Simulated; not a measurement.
# One crystal, many levels of theory: Ge4H (hydrogen-terminated (111) film, 8 layers), part 2 of 2

Which level of theory is worth its cost for the gap of Ge4H (hydrogen-terminated (111) film, 8 layers)?

Density functionals, hybrids and G0W0, plane waves, PAW. Known limits of the many-body steps: not at the basis limit; coarse mesh for a sheet; no spin-orbit coupling.

So far. Step 3 (PBEsol+SOC on the 6×6×1 mesh): The gap stands −0.10 eV against PBEsol. Step 4 (HSE06 on the 6×6×1 mesh): The gap stands +0.70 eV against PBEsol.

In doubt: masses and optical values from hybrid runs of this build are listed as unsure (step 6), which bears on the screening that GW takes from such a start.

## 5. G0W0@PBEsol, 6×6×1 mesh, 1032 empty bands, screening to 75 eV, PAW set soft_1 files

Now the one-shot GW correction: screening in the RPA, then the self-energy of the levels asked for. This step takes PAW set soft_1 files.

This step: G0W0 on PBEsol, plane waves, PAW; PAW set soft_1.

input.yaml reads:

```yaml
crystal:
  lattice:
    - [4.000810168, 0.0, 0.0]
    - [-2.000405084, 3.4648032412, 0.0]
    - [0.0, 0.0, 50.5]
  atoms:
    - { symbol: Ge, position: [0.3333333333, 0.6666666667, 0.3956564849] }
    - { symbol: Ge, position: [0.0, 0.0, 0.4111404981] }
    - { symbol: Ge, position: [0.0, 0.0, 0.4595415556] }
    - { symbol: Ge, position: [0.6666666667, 0.3333333333, 0.4757361296] }
    - { symbol: Ge, position: [0.6666666667, 0.3333333333, 0.5242638704] }
    - { symbol: Ge, position: [0.3333333333, 0.6666666667, 0.5404584444] }
    - { symbol: Ge, position: [0.3333333333, 0.6666666667, 0.5888595019] }
    - { symbol: Ge, position: [0.0, 0.0, 0.6043435151] }
    - { symbol: H, position: [0.3333333333, 0.6666666667, 0.36490774] }
    - { symbol: H, position: [0.0, 0.0, 0.63509226] }
  periodic: [true, true, false]
kpoints:
  mp_grid: { grid: [6, 6, 1] }
hamiltonian:
  xc: pbesol
  pseudopotentials: { kind: paw, paw: { folder: soft_1 }, xc_functional: pbe }
scf:
  occupations: { method: fixed }
  convergence: { dr2_threshold: 1.0e-10 }
gw:
  n_empty_bands: 1032
  ecut_chi: 75.0
  qp_bands: [v3, c3]
  qp_kpoints: band_edges
  screening: { model: contour_deformation }
```

Started as:

```sh
dft run input.yaml --threads 3 --pin off --max-ram 92160MiB --backend cuda --events-out ev --progress --plain --runs-dir out --devices 1 --max-vram 13GiB
```

Numbers of over 12 decimals in the logs are rounded to 6 here.

Output:

```text
GPUs: using 1 of 1 available (devices: 1).
[...]
GPU FFT provider: cuFFT
GPU libraries: cuBLAS 13.8.2, cuFFT 12.4.0, cuSOLVER 12.3.4
Crystal: 10 atoms, lattice volume = 700.032 Å³
Basis set: ecut = 420 eV, 13837 PW (Γ)
Bands: 69, of which v1, the nominal top of the filled ones, is band 57 counted from 1 (56 counted from 0)
Symmetry: 12 space group operations
[...]
k-points: 7 of 36
[...]
1    57     -4.7714   -15.1687     0.8559   -14.0716  0.7163    -5.0176    -5.0126  root
[...]
6    57     -6.7263   -14.7164     1.6164   -12.7945  0.6981    -7.0409    -7.0318  root
     6    58     -2.2630    -7.6252    -3.8530   -11.7028  0.7229    -2.0340    -2.0385  root
     6    59     -2.1439    -7.5809    -3.8630   -11.6733  0.7213    -1.9098    -1.9146  root
     6    60     -2.1439    -7.5809    -3.8630   -11.6733  0.7213    -1.9098    -1.9146  root
[key lines of the parts left out:]
SCF converged after 12 iterations
Free energy (F): -34058.656561 eV
Fermi energy:    -4.323907 eV
```

Elapsed: 87 s, on 1 × NVIDIA H100 80GB HBM3 (shared by 6 runs) with 3 threads of AMD EPYC 7R13 (Zen 3), shared host; peak memory 4.6 GiB.

This step gave:

| Item | Value |
| --- | --- |
| bands summed | 1089 |
| plane waves in the screening matrix | 1013 |
| G0W0 gap on the mesh | 0.9692 eV |
| k of the valence top | 0, 0, 0 |
| k of the conduction bottom | 0, 0, 0 |
| starting gap on the mesh | 0.3678 eV |
| least direct G0W0 gap on the computed points | 0.9692 eV |

The gap on the mesh goes from 0.37 eV to 0.97 eV, a correction of +0.60 eV. The program marks an edge row as in doubt. Between the two edge states, bare exchange in place of the xc potential would open the gap by 4.70 eV, and correlation takes back 4.10 eV.

## 6. G0W0@HSE06, 6×6×1 mesh, 479 empty bands, screening to 45 eV, PAW set soft_1 files

The same correction from a different start measures what one shot leaves open. Bands and cutoff are not those of the step before, so part of the change comes from them.

This step: G0W0 on HSE06, plane waves, PAW; PAW set soft_1.

Changes to input.yaml since step 5:

```diff
@@ -20,10 +20,9 @@
 hamiltonian:
-  xc: pbesol
-  pseudopotentials: { kind: paw, paw: { folder: soft_1 }, xc_functional: pbe }
+  xc: hse06
+  pseudopotentials: { kind: paw, paw: { folder: soft_1 } }
 scf:
   occupations: { method: fixed }
-  convergence: { dr2_threshold: 1.0e-10 }
 gw:
-  n_empty_bands: 1032
-  ecut_chi: 75.0
+  n_empty_bands: 479
+  ecut_chi: 45
   qp_bands: [v3, c3]
```

Output:

```text
GPUs: using 1 of 1 available (devices: 1).
[...]
GPU FFT provider: cuFFT
GPU libraries: cuBLAS 13.8.2, cuFFT 12.4.0, cuSOLVER 12.3.4
Crystal: 10 atoms, lattice volume = 700.032 Å³
Basis set: ecut = 420 eV, 13837 PW (Γ)
Bands: 69, of which v1, the nominal top of the filled ones, is band 57 counted from 1 (56 counted from 0)
Symmetry: 12 space group operations
[...]
k-points: 7 of 36
[...]
1    55     -5.7234   -14.9425     1.2495   -13.8172  0.7712    -5.5995    -5.5992  root
     1    56     -5.6554   -15.1440     1.2636   -13.9771  0.7683    -5.5589    -5.5586  root
[...]
6    57     -7.2669   -14.7850     1.7187   -13.1754  0.7558    -7.1581    -7.1578  root
     6    58     -1.9004    -7.2851    -3.4541   -10.9511  0.7778    -1.6874    -1.6885  root
     6    59     -1.7812    -7.2365    -3.4619   -10.9155  0.7770    -1.5630    -1.5641  root
     6    60     -1.7812    -7.2365    -3.4619   -10.9155  0.7770    -1.5630    -1.5641  root
[key lines of the parts left out:]
Free energy (F): -34398.238563 eV
Fermi energy:    -4.674955 eV
```

The job ended after 3.9 min (1 × NVIDIA H100 80GB HBM3 (shared by 6 runs) with 3 threads; peak memory 3.8 GiB).

This step gave:

| Property | Result |
| --- | --- |
| bands summed | 536 |
| plane waves in the screening matrix | 475 |
| G0W0 gap on the mesh | 1.403 eV |
| k of the valence top | 0, 0, 0 |
| k of the conduction bottom | 0, 0, 0 |
| starting gap on the mesh | 1.072 eV |
| least direct G0W0 gap on the computed points | 1.403 eV |

Against the run with 6×6×1 mesh, 1032 empty bands, screening to 75 eV, PAW set soft_1 files on PBEsol, the gap moves by +0.43 eV, while the start moved by +0.70 eV.

## 7. The ladder

Times are wall times on 1 × NVIDIA H100 80GB HBM3 (shared by 6 runs) with 3 threads of AMD EPYC 7R13 (Zen 3), shared host, good to a factor of about two. G0W0 rows are gaps on the mesh, lowered by the amount that the mesh misses the start's edges, a rough step that assumes the same correction there, and left as they are where G0W0 moved an edge. Each GW time includes its own self-consistent start, and the row with a band path holds that path's cost.

| level | mesh | empty bands, cutoff | gap (eV) | least direct gap (eV) | time |
| --- | --- | --- | --- | --- | --- |
| PBEsol | 6×6×1 | - | 0.37 | 0.37 | 10 s |
| PBEsol+SOC | 6×6×1 | - | 0.27 | 0.27 | 14 s |
| HSE06 | 6×6×1 | - | 1.07 | 1.07 | 56 s |
| G0W0@PBEsol | 6×6×1 | 1032, 75 eV | 0.97 | - | 87 s |
| G0W0@HSE06 | 6×6×1 | 479, 45 eV | 1.40 | - | 3.9 min |

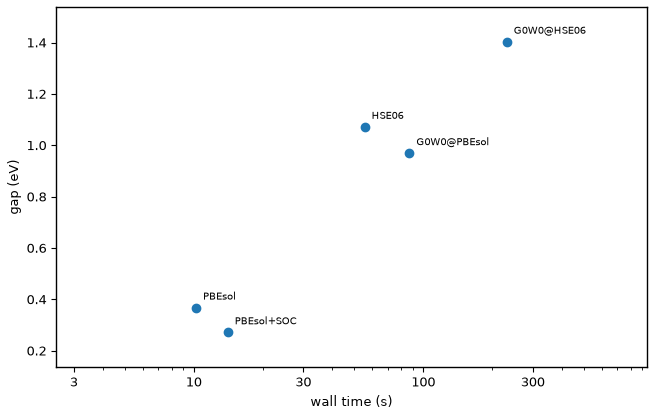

Gap against wall time for each level.

## 8. Summary of results

```yaml
pbesol: 0.37 eV
pbesol_soc: 0.27 eV
hse06: 1.07 eV
g0w0_pbesol: 0.97 eV (1089 bands)
g0w0_hse06: 1.40 eV (536 bands)
how_g0w0_is_read: gap on the mesh, lowered by the amount that the mesh misses the start's edges, a rough step that assumes the same correction there
known_limits: not at the basis limit; coarse mesh for a sheet; no spin-orbit coupling
```

What this shows: The lowest rung within 0.25 eV of G0W0@PBEsol is HSE06 (1.07 eV), though that yardstick moves with the start of G0W0. Of the functionals, HSE06 lies nearest G0W0@PBEsol (+0.10 eV). The G0W0 values span 0.43 eV over their starting points, which themselves span 0.70 eV; the highest and lowest are at different counts of bands, so the spread is not like for like. Spin-orbit coupling changes the PBEsol gap by −0.10 eV; only rows marked SOC hold it. The G0W0 rows differ in bands and cutoff, so their differences hold a basis part of either sign. Bands and cutoff are finite, so the gap is not at the basis limit. The miss can reach some tenths of an eV and take either sign; the mesh is an error of its own. In a film the band edges may be surface states, so its gap need not approach the bulk's. At these cutoffs the gaps of films stand short of the band limit, often by tenths of an eV, while the trend with thickness is less touched. The mesh in the plane is coarse for a sheet; gap and any exciton binding can still move on denser ones. The program marks a band-edge row as in doubt, so the gap is less sure than its digits.

[Paths, hosts, dates, memory and timing lines, banners, echoed tables and standing remarks are left out of the program output.]

[Logs are printed without paths, hosts, clocks, repeated set-up lines and the standing remarks that a program may print on its own settings, such as how far it seeks lower states.]

[Runs of the session that timed out or met a known fault of the program may be left out.]

[Cells called generated may have been cut or substituted from an entry of the Crystallography Open Database or the Materials Project.]

[Hosts, paths, dates, database ids (printed as entryN), source tags and the programs' standing remarks are cut or masked in the printed files.]
